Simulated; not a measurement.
# Band structures of CCl, SiCl and GeCl

CCl, SiCl and GeCl in single layers of one structure, each computed with PBE. They differ in one element alone, C, Si and Ge, which stand in one column of the periodic table. Each panel has its zero at its own valence-band top.

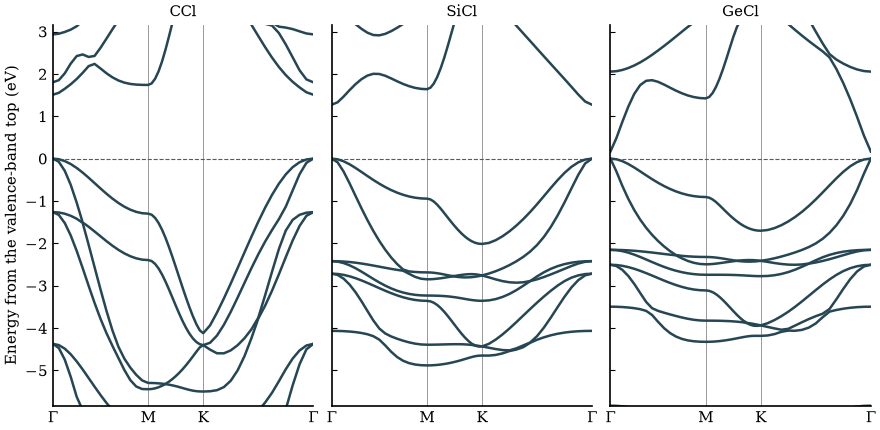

```
compound  a (Å)  gap on the path (eV)    kind  valence top  conduction bottom
     CCl   2.90                  1.51  direct            Γ                  Γ
    SiCl   3.89                  1.27  direct            Γ                  Γ
    GeCl   4.15                  0.17  direct            Γ                  Γ
```

From CCl to GeCl the gap falls at each step, from 1.51 to 0.17 eV. All three gaps are direct on this path. Spin–orbit coupling is left out, which matters most for the heaviest of them.

What the underlying runs cost (SCF, bands and DOS, PBE-D3(BJ), 4 atoms, cutoff 420 eV), on shared hosts:

| formula | k-mesh | hardware | wall time |
| --- | --- | --- | --- |
| CCl | 24×24×1 | 2 threads of Intel Xeon Platinum 8488C (Sapphire Rapids) | 9.2 s |
| SiCl | 18×18×1 | 2 threads of Intel Xeon Platinum 8259CL at 2.50GHz (Skylake/Cascade Lake) | 13 s |
| GeCl | 12×12×1 | 4 threads of Arm Neoverse V2 | 19 s |
